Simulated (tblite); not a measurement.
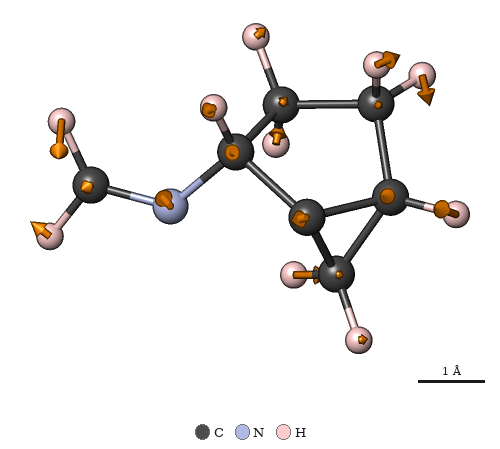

A relaxation of C$_{7}$H$_{10}$N (multiplicity 2). The starting structure is drawn; orange arrows show the displacements, at their true length. The two geometries are superimposed by the best rigid fit.

Style: ball-and-stick. Shown face on.

All numbers below come from GFN2-xTB geometry optimisation, gas phase (tblite). 

Which element moves most?

Answer. Hydrogen: up to 1.08 Å, against 0.56 Å for nitrogen.

What happened in the run?

Answer. An H atom moves most after the best rigid fit: 1.08 Å. Largest moves by element: H 1.08 Å, N 0.56 Å, C 0.38 Å. Among the contacts that change: C–C 1.538 → 1.469 Å, C–C 1.544 → 1.496 Å, C–C 1.487 → 1.528 Å, C–C 1.516 → 1.476 Å. Bond angles that change, for instance: C–C–C 108.5° → 121.9°, C–C–H 110.1° → 118.4°, C–C–C 126.1° → 118.4°. Among other motions, torsion angles change about C–N by about 45°. After 102 geometry steps the energy has fallen by 92.6 kJ/mol. The run took 0.63 s on 1 thread of Arm Neoverse V1, with other jobs on the host.
